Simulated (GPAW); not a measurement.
**HfSi2P4 monolayer in an electric field**

Wanted: the out-of-plane polarisability of HfSi2P4 monolayer.

Calculated with GPAW 26.7.0; GPAW, PAW setups; layer in a repeated cell with vacuum, relaxation of atoms and in-plane cell, in the first sound run; inputs show where later runs differ.

## (1) Starting point

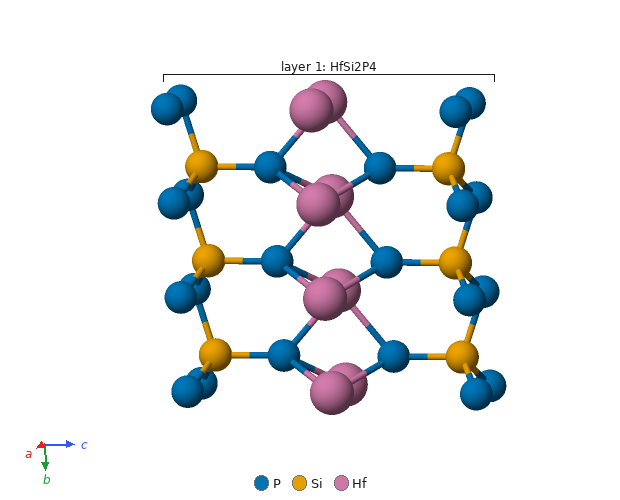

The cell as given, from the side, with the c axis across the page (phosphorus blue, silicon orange, hafnium pink). 1×3×1 cells are drawn. Bonds to atoms that aren't drawn are left out. Some periodic images of atoms are drawn too.

The cell holds 7 atoms: 4 P, 2 Si and 1 Hf. Cell: a = 3.480 Å, b = 3.480 Å, c = 22.887 Å, α = 90.0°, β = 90.0°, γ = 120.0°. Vacuum lies along c.

## (2) Relaxing the atoms

Forces are removed first; all later runs use this geometry.

run.py

```python
import json
import numpy as np
from ase import Atoms
from ase.filters import FrechetCellFilter
from ase.optimize import BFGS
from gpaw import GPAW, PW

slab = Atoms(
    ['P', 'Si', 'P', 'Hf', 'P', 'Si', 'P'],
    positions=[
        [0.00000, 0.00000, 7.00000],
        [-0.00000, 2.00918, 7.64444],
        [-0.00000, 2.00918, 9.75444],
        [0.00000, 0.00000, 11.44376],
        [-0.00000, 2.00918, 13.13309],
        [-0.00000, 2.00918, 15.24309],
        [0.00000, 0.00000, 15.88753]],
    cell=[[3.48, 0.0, 0.0], [-1.74, 3.01377, 0.0], [0.0, 0.0, 22.8875]],
    pbc=[True, True, True])

slab.calc = GPAW(mode=PW(600), xc='PBE', kpts={'size': (9, 9, 1), 'gamma': True},
                 occupations={'name': 'fermi-dirac', 'width': 0.05}, nbands='200%',
                 convergence={'density': 1e-05}, maxiter=200,
                 symmetry={'tolerance': 1e-3}, txt='slab.txt')
result = {}
# The in-plane cell is free; stress needs a cell that repeats along all three vectors
path = []
opt = BFGS(FrechetCellFilter(slab, mask=[1, 1, 0, 0, 0, 1]), maxstep=0.2)
opt.attach(lambda: path.append((slab.get_potential_energy(), slab.positions.tolist(), slab.get_forces().tolist())))
result['relaxed'] = bool(opt.run(fmax=0.02, steps=45))
result['path'] = path
result['cell'] = slab.cell.tolist()
print('in-plane lattice', slab.cell.cellpar().round(4)[[0, 1, 5]])
energy = slab.get_potential_energy()
fermi = slab.calc.get_fermi_level()
v = slab.calc.get_electrostatic_potential().mean((0, 1)) - fermi
n = slab.calc.get_pseudo_density().mean((0, 1))
L = slab.cell[2, 2]
z = np.arange(len(v)) * L / len(v)
low, high = slab.positions[:, 2].min(), slab.positions[:, 2].max()
below, above = np.interp([low - 4.8, high + 4.8], z, v)
slopes = [np.interp(x, z, np.gradient(v, z)) for x in (low - 4.8, high + 4.8)]
eps = np.array([[slab.calc.get_eigenvalues(k, s) for k in range(len(slab.calc.get_ibz_k_points()))]
                for s in range(slab.calc.get_number_of_spins())]) - fermi
top, bottom = eps[eps < 0].max(), eps[eps > 0].min()
dipole = slab.get_dipole_moment()[2]
print(f'energy {energy:.4f} eV, Fermi level {fermi:.4f} eV, dipole {dipole:.5f} e A')
print(f'potential 4.8 A off the faces, from the Fermi level: lower {below:.4f} eV, upper {above:.4f} eV')
print(f'slope of the potential there: lower {slopes[0]:.5f}, upper {slopes[1]:.5f} eV/A')
print(f'nearest levels on the mesh: {top:.4f} and {bottom:.4f} eV')
print('magnetic moment', round(slab.get_magnetic_moment(), 3))
result.update(energy=energy, fermi=fermi, dipole=dipole, below=below, above=above, slopes=slopes, edges=[top, bottom],
              z=z.tolist(), v=v.tolist(), n=n.tolist(), positions=slab.positions.tolist(),
              forces=slab.get_forces(apply_constraint=False).tolist(), moments=slab.get_magnetic_moments().tolist())
json.dump(result, open('result.json', 'w'))
```

On the command line:

```sh
> OMP_NUM_THREADS=1 OPENBLAS_NUM_THREADS=1 python run.py
```

Output:

```text
Step          Energy          fmax
BFGS:    0      -40.015658        3.693839
BFGS:    1      -40.763454        3.125788
BFGS:    2      -42.041260        0.795893
BFGS:    3      -42.070167        0.723109
BFGS:    4      -42.223919        0.227915
BFGS:    5      -42.232454        0.087725
BFGS:    6      -42.233043        0.033496
BFGS:    7      -42.233097        0.021115
BFGS:    8      -42.233179        0.026727
BFGS:    9      -42.233331        0.038649
BFGS:   10      -42.233543        0.042283
BFGS:   11      -42.233710        0.028872
BFGS:   12      -42.233773        0.011323
in-plane lattice [  3.6406   3.6406 120.    ]
energy -42.2307 eV, Fermi level 0.6238 eV, dipole 0.00043 e A
potential 4.8 A off the faces, from the Fermi level: lower 5.5203 eV, upper 5.5190 eV
slope of the potential there: lower 0.00031, upper 0.00041 eV/A
nearest levels on the mesh: -0.2192 and 0.0022 eV
magnetic moment 0.0
```

The job ended after 18 min (1 thread of Arm Neoverse V1, shared host; peak memory 0.5 GiB).

Numbers from this step:

| Property | Result |
| --- | --- |
| dipole along the normal | 4.33e-4 e·Å |
| levels nearest the Fermi level on the mesh | -0.2192, 0.002197 eV from the Fermi level |

The electrostatic potential energy of an electron (without an applied field's), less the Fermi level, planar mean oscillates, so the rows of the table below give means over windows of 1.7 Å about each position, cut where the curve ends. Its maxima inside the range that stand out by 2 % of the span (Å: eV): 7.2: -10.8, 8.9: 2.15, 10.6: -5.11, 12.3: -5.11, 14.0: 2.15, 15.7: -10.8. Its minima: 6.8: -13.5, 7.5: -11.7, 9.9: -11.0, 11.4: -17.3, 13.0: -11.0, 15.3: -11.7, 16.1: -13.5.

Electrostatic potential energy of an electron (without an applied field's), less the Fermi level, planar mean against z; means over each step:

```
z (Å)  electrostatic potential energy of an electron (without an applied field's), less the Fermi level, planar mean (eV)
 0.85                                                                                                                5.52
 2.55                                                                                                                5.52
 4.25                                                                                                                5.44
 5.95                                                                                                               -1.72
 7.65                                                                                                               -8.67
 9.35                                                                                                               -3.29
11.05                                                                                                               -10.9
12.75                                                                                                               -7.03
14.45                                                                                                               -2.63
16.15                                                                                                               -8.92
17.85                                                                                                                4.69
19.55                                                                                                                5.51
21.25                                                                                                                5.52
```

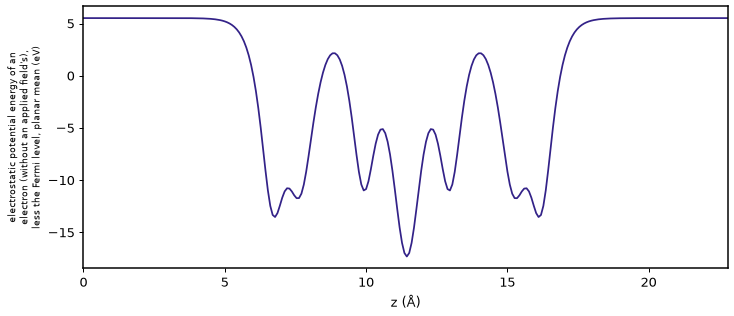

Electrostatic potential energy of an electron (without an applied field's), less the Fermi level, planar mean against z.

The pseudo valence density, planar mean oscillates, so the rows of the table below give means over windows of 2 Å about each position, cut where the curve ends. Its maxima inside the range that stand out by 2 % of the span (Å: e/Å³): 7.1: 0.392, 11.5: 0.889, 15.8: 0.392. Its minima: 8.6: 0.140, 14.2: 0.140.

The pseudo valence density, planar mean by z; means over each step:

| z (Å) | pseudo valence density, planar mean (e/Å³) |
| --- | --- |
| 2 | 7.9e-6 |
| 4 | 0.00265 |
| 6 | 0.174 |
| 8 | 0.226 |
| 10 | 0.301 |
| 12 | 0.536 |
| 14 | 0.188 |
| 16 | 0.284 |
| 18 | 0.0304 |
| 20 | 1.0e-4 |
| 22 | 0 |

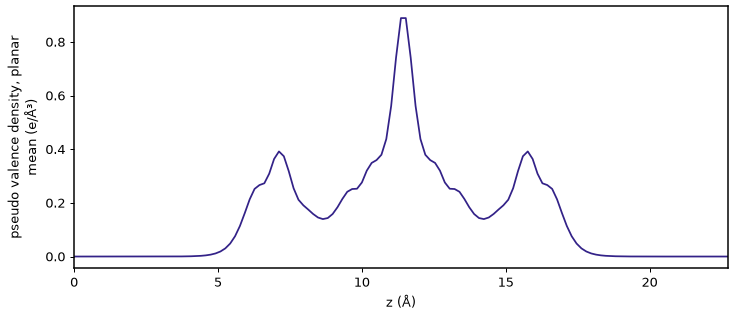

Pseudo valence density, planar mean against z.

The relaxation lowered the energy of the cell by 2.23 eV (energies extrapolated to zero smearing; the optimiser's log prints free energies). The largest force left on a free atom is 0.011 eV/Å.

## (3) Plane waves, PBE

With the geometry fixed, the planar mean of the potential gives the vacuum level on each side.

This step: GPAW, PAW setups; slab in vacuum (GPAW 26.7.0).

The cell differs from the one that the last finished run ended in (c 22.887 → 23.493 Å).

Changes to run.py since step 2:

```diff
@@ -3,4 +3,2 @@
 from ase import Atoms
-from ase.filters import FrechetCellFilter
-from ase.optimize import BFGS
 from gpaw import GPAW, PW
@@ -10,25 +8,18 @@
     positions=[
-        [0.00000, 0.00000, 7.00000],
-        [-0.00000, 2.00918, 7.64444],
-        [-0.00000, 2.00918, 9.75444],
-        [0.00000, 0.00000, 11.44376],
-        [-0.00000, 2.00918, 13.13309],
-        [-0.00000, 2.00918, 15.24309],
-        [0.00000, 0.00000, 15.88753]],
-    cell=[[3.48, 0.0, 0.0], [-1.74, 3.01377, 0.0], [0.0, 0.0, 22.8875]],
-    pbc=[True, True, True])
+        [-0.00000, 0.00000, 7.00000],
+        [-0.00000, 2.10192, 7.97438],
+        [-0.00000, 2.10192, 10.22693],
+        [-0.00000, -0.00000, 11.74653],
+        [-0.00000, 2.10192, 13.26615],
+        [-0.00000, 2.10192, 15.51869],
+        [-0.00000, 0.00000, 16.49308]],
+    cell=[[3.64064, 0.0, 0.0], [-1.82032, 3.15289, 0.0], [0.0, 0.0, 23.4931]],
+    pbc=[True, True, False])
 
-slab.calc = GPAW(mode=PW(600), xc='PBE', kpts={'size': (9, 9, 1), 'gamma': True},
+slab.calc = GPAW(mode=PW(400), xc='PBE', kpts={'size': (9, 9, 1), 'gamma': True},
                  occupations={'name': 'fermi-dirac', 'width': 0.05}, nbands='200%',
                  convergence={'density': 1e-05}, maxiter=200,
+                 poissonsolver={'dipolelayer': 'xy'},
                  symmetry={'tolerance': 1e-3}, txt='slab.txt')
 result = {}
-# The in-plane cell is free; stress needs a cell that repeats along all three vectors
-path = []
-opt = BFGS(FrechetCellFilter(slab, mask=[1, 1, 0, 0, 0, 1]), maxstep=0.2)
-opt.attach(lambda: path.append((slab.get_potential_energy(), slab.positions.tolist(), slab.get_forces().tolist())))
-result['relaxed'] = bool(opt.run(fmax=0.02, steps=45))
-result['path'] = path
-result['cell'] = slab.cell.tolist()
-print('in-plane lattice', slab.cell.cellpar().round(4)[[0, 1, 5]])
 energy = slab.get_potential_energy()
```

Output:

```text
energy -42.2223 eV, Fermi level 0.4655 eV, dipole -0.00059 e A
potential 4.8 A off the faces, from the Fermi level: lower 5.5159 eV, upper 5.5237 eV
slope of the potential there: lower -0.00004, upper 0.00004 eV/A
nearest levels on the mesh: -0.2194 and 0.0019 eV
magnetic moment 0.0
```

Run time: 65 s. Hardware: 1 thread; peak memory 0.24 GiB.

This step gave:

| Item | Value |
| --- | --- |
| dipole along the normal | -5.89e-4 e·Å |
| levels nearest the Fermi level on the mesh | -0.2194, 0.001947 eV from the Fermi level |
| upper work function | 5.524 eV |
| lower work function | 5.516 eV |

The electrostatic potential energy of an electron (without an applied field's), less the Fermi level, planar mean oscillates, so the rows of the table below give means over windows of 1.78 Å about each position, cut where the curve ends. Its maxima inside the range that stand out by 2 % of the span (Å: eV): 7.6: -10.8, 9.1: 2.15, 10.9: -5.13, 12.6: -5.12, 14.4: 2.16, 15.9: -10.7. Its minima: 7.0: -13.5, 7.9: -11.8, 10.3: -11.0, 11.7: -17.3, 13.2: -11.0, 15.6: -11.7, 16.5: -13.5.

Table of electrostatic potential energy of an electron (without an applied field's), less the Fermi level, planar mean by z; means over each step:

| z (Å) | electrostatic potential energy of an electron (without an applied field's), less the Fermi level, planar mean (eV) |
| --- | --- |
| 0.89 | 5.52 |
| 2.67 | 5.52 |
| 4.45 | 5.45 |
| 6.23 | -1.60 |
| 8.01 | -8.10 |
| 9.79 | -3.92 |
| 11.57 | -10.8 |
| 13.35 | -5.38 |
| 15.13 | -5.33 |
| 16.91 | -4.96 |
| 18.69 | 5.33 |
| 20.47 | 5.52 |
| 22.25 | 5.52 |

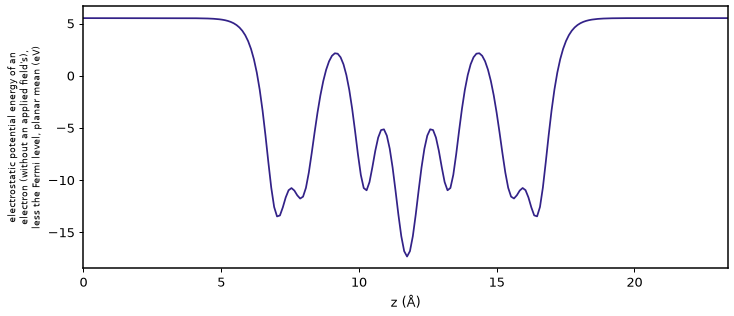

Electrostatic potential energy of an electron (without an applied field's), less the Fermi level, planar mean against z.

Table of pseudo valence density, planar mean by z:

| z (Å) | pseudo valence density, planar mean (e/Å³) |
| --- | --- |
| 3 | 1.9e-5 |
| 4 | 3.4e-4 |
| 5 | 0.00624 |
| 6 | 0.0996 |
| 7 | 0.293 |
| 8 | 0.236 |
| 9 | 0.140 |
| 10 | 0.250 |
| 11 | 0.391 |
| 12 | 0.742 |
| 13 | 0.324 |
| 14 | 0.190 |
| 15 | 0.170 |
| 16 | 0.383 |
| 17 | 0.235 |
| 18 | 0.0260 |
| 19 | 0.00147 |
| 20 | 8.0e-5 |

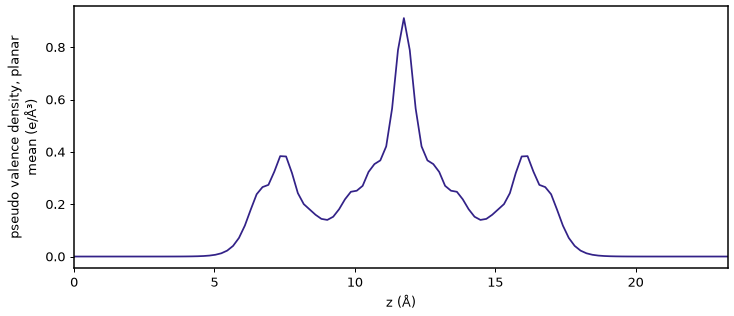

Pseudo valence density, planar mean, plotted against z.

The potential is flat to 4.3e-5 eV/Å where it is read, so the vacuum is wide enough.

## (4) Field on

A uniform field along the normal polarises the slab; the atoms stay fixed, so this is the electronic response alone.

Changes to run.py since step 3:

```diff
@@ -4,2 +4,3 @@
 from gpaw import GPAW, PW
+from gpaw.external import ConstantElectricField
 
@@ -22,2 +23,3 @@
                  poissonsolver={'dipolelayer': 'xy'},
+                 external=ConstantElectricField(-0.2, [0, 0, 1]),
                  symmetry={'tolerance': 1e-3}, txt='slab.txt')
```

Output:

```text
energy -42.2367 eV, Fermi level 0.4644 eV, dipole -0.14456 e A
potential 4.8 A off the faces, from the Fermi level: lower 4.3825 eV, upper 6.6624 eV
slope of the potential there: lower 0.00001, upper 0.00012 eV/A
nearest levels on the mesh: -0.2193 and 0.0020 eV
magnetic moment 0.0
```

Wall time 4.6 min (1 thread); peak memory 0.42 GiB.

Numbers from this step:

* dipole along the normal: -0.1446 e·Å
* levels nearest the Fermi level on the mesh: -0.2193, 0.002023 eV from the Fermi level
* potential below the slab, the applied field's own ramp left out: 4.382 eV from the Fermi level
* potential above the slab, the applied field's own ramp left out: 6.662 eV from the Fermi level

The electrostatic potential energy of an electron (without an applied field's), less the Fermi level, planar mean oscillates, so the rows of the table below give means over windows of 1.78 Å about each position, cut where the curve ends. Its maxima inside the range that stand out by 2 % of the span (Å: eV): 7.6: -11.5, 9.1: 1.65, 10.9: -5.28, 12.6: -4.97, 14.4: 2.66, 15.9: -9.95, 21.5: 6.66. Its minima: 7.0: -14.4, 7.9: -12.5, 10.3: -11.3, 11.7: -17.3, 13.2: -10.7, 15.6: -11.0, 16.5: -12.6.

Electrostatic potential energy of an electron (without an applied field's), less the Fermi level, planar mean against z; means over each step:

```
z (Å)  electrostatic potential energy of an electron (without an applied field's), less the Fermi level, planar mean (eV)
 0.89                                                                                                                4.50
 2.67                                                                                                                4.38
 4.45                                                                                                                4.32
 6.23                                                                                                               -2.61
 8.01                                                                                                               -8.81
 9.79                                                                                                               -4.30
11.57                                                                                                               -10.8
13.35                                                                                                               -5.07
15.13                                                                                                               -4.69
16.91                                                                                                               -3.99
18.69                                                                                                                6.46
20.47                                                                                                                6.66
22.25                                                                                                                6.66
```

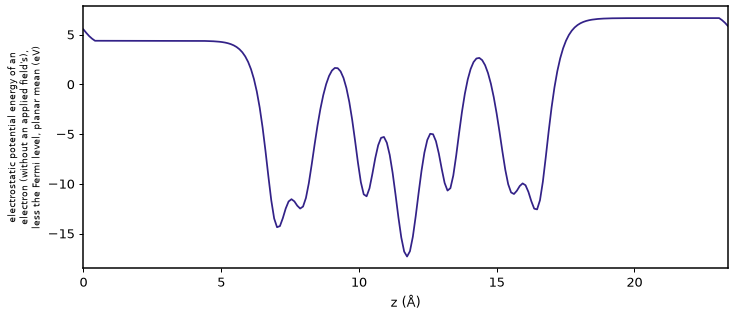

Electrostatic potential energy of an electron (without an applied field's), less the Fermi level, planar mean, plotted against z.

Force by atom:

| atom | x (eV/Å) | y (eV/Å) | z (eV/Å) | size |
| --- | --- | --- | --- | --- |
| P1 | 0.0000 | 0.0000 | 0.0078 | 0.0078 |
| Si2 | 0.0000 | 0.0000 | -0.0293 | 0.0293 |
| P3 | 0.0000 | 0.0000 | 0.0313 | 0.0313 |
| Hf4 | 0.0000 | 0.0000 | -0.0345 | 0.0345 |
| P5 | 0.0000 | 0.0000 | 0.0547 | 0.0547 |
| Si6 | 0.0000 | 0.0000 | -0.0492 | 0.0492 |
| P7 | 0.0000 | 0.0000 | 0.0205 | 0.0205 |

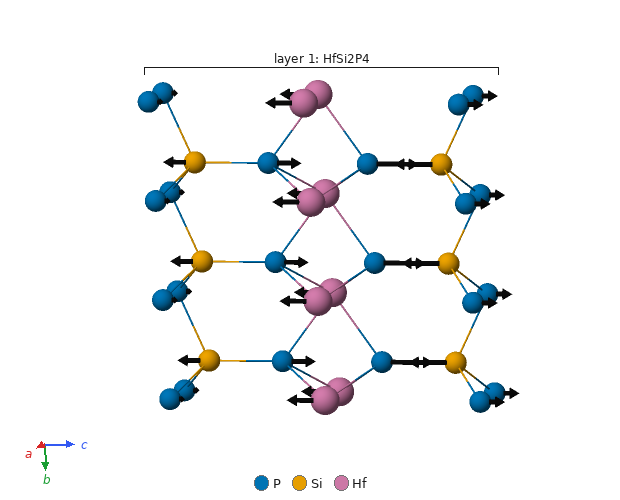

Force as arrows, the longest 0.0547 eV/Å. Bonds to atoms that aren't drawn are left out. 1×3×1 cells are drawn. Some periodic images of atoms are drawn too.

The dipole is now -0.145 e Å, against -5.9e-4 in the run without a field.

## (5) Field on

Changes to run.py since step 4:

```diff
@@ -23,3 +23,3 @@
                  poissonsolver={'dipolelayer': 'xy'},
-                 external=ConstantElectricField(-0.2, [0, 0, 1]),
+                 external=ConstantElectricField(-0.1, [0, 0, 1]),
                  symmetry={'tolerance': 1e-3}, txt='slab.txt')
```

Output:

```text
energy -42.2259 eV, Fermi level 0.4652 eV, dipole -0.07227 e A
potential 4.8 A off the faces, from the Fermi level: lower 4.9506 eV, upper 6.0903 eV
slope of the potential there: lower -0.00001, upper 0.00008 eV/A
nearest levels on the mesh: -0.2194 and 0.0020 eV
magnetic moment 0.0
```

The job ended after 4.8 min (1 thread; peak memory 0.42 GiB).

Numbers from this step:

```
dipole along the normal                                         : -0.07227 e·Å
levels nearest the Fermi level on the mesh                      : -0.2194, 0.001978 eV from the Fermi level
potential below the slab, the applied field's own ramp left out : 4.951 eV from the Fermi level
potential above the slab, the applied field's own ramp left out : 6.090 eV from the Fermi level
```

The electrostatic potential energy of an electron (without an applied field's), less the Fermi level, planar mean oscillates, so the rows of the table below give means over windows of 1.78 Å about each position, cut where the curve ends. Its maxima inside the range that stand out by 2 % of the span (Å: eV): 7.6: -11.1, 9.1: 1.90, 10.9: -5.21, 12.6: -5.05, 14.4: 2.41, 15.9: -10.4. Its minima: 7.0: -13.9, 7.9: -12.1, 10.3: -11.1, 11.7: -17.3, 13.2: -10.8, 15.6: -11.4, 16.5: -13.0.

Electrostatic potential energy of an electron (without an applied field's), less the Fermi level, planar mean against z; means over each step:

| z (Å) | electrostatic potential energy of an electron (without an applied field's), less the Fermi level, planar mean (eV) |
| --- | --- |
| 0.89 | 5.01 |
| 2.67 | 4.95 |
| 4.45 | 4.89 |
| 6.23 | -2.10 |
| 8.01 | -8.45 |
| 9.79 | -4.11 |
| 11.57 | -10.8 |
| 13.35 | -5.23 |
| 15.13 | -5.01 |
| 16.91 | -4.48 |
| 18.69 | 5.89 |
| 20.47 | 6.09 |
| 22.25 | 6.09 |

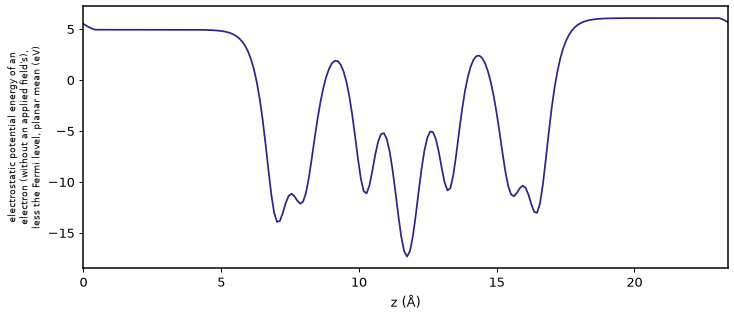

Electrostatic potential energy of an electron (without an applied field's), less the Fermi level, planar mean against z.

The dipole is now -0.0723 e Å, against -5.9e-4 in the run without a field.

## (6) In a field

Changes to run.py since step 5:

```diff
@@ -23,3 +23,3 @@
                  poissonsolver={'dipolelayer': 'xy'},
-                 external=ConstantElectricField(-0.1, [0, 0, 1]),
+                 external=ConstantElectricField(-0.05, [0, 0, 1]),
                  symmetry={'tolerance': 1e-3}, txt='slab.txt')
```

Output:

```text
energy -42.2232 eV, Fermi level 0.4655 eV, dipole -0.03615 e A
potential 4.8 A off the faces, from the Fermi level: lower 5.2349 eV, upper 5.8050 eV
slope of the potential there: lower -0.00003, upper 0.00006 eV/A
nearest levels on the mesh: -0.2194 and 0.0020 eV
magnetic moment 0.0
```

Elapsed: 5 min, on 1 thread; peak memory 0.42 GiB.

[end of part 1 of 2]

[Logs are printed without paths, hosts, clocks, repeated set-up lines and the standing remarks that a program may print on its own settings, such as how far it seeks lower states.]

[Hosts, paths, dates, database ids (printed as entryN), source tags and the programs' standing remarks are cut or masked in the printed files.]
